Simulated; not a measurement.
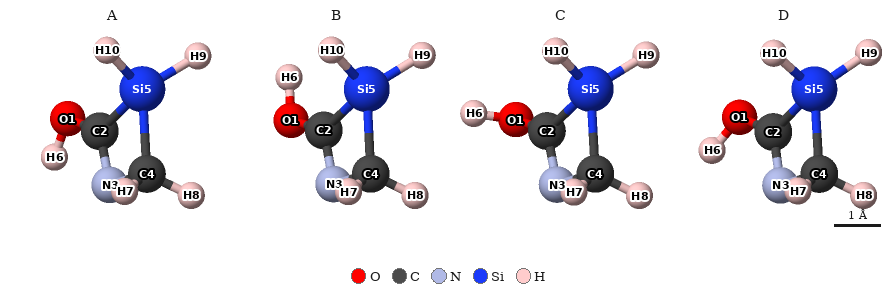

4 geometries from a converged minimum-energy path of C2H5NOSi, shuffled. Style: ball-and-stick. Shown from a free direction.

The calculation used RKS PBE0-D4/6-31G*. Run with 5 movable images; climbing image; force threshold 0.05 eV/Å; iteration limit 60; starting path through a guess of the saddle point.

**Which frame is the transition state?**

C. In order along the path, whose images run from 0 to 6: A (image 0, 0.00 eV), D (image 1, +0.07 eV), C (image 3, +0.43 eV), B (image 6, +0.20 eV). The motion is a rotation about the O1–C2 bond by about 180°. No bond forms or breaks between the ends. Among the angles between lasting bonds that change up to the highest image: C2–O1–H6 106.6° → 109.6°.

Time and hardware: of two timed runs behind this, the shorter needed 2 min of wall time and the longer 2.4 min, on one thread of Arm Neoverse V2. The hosts were shared, and the program was a development build.
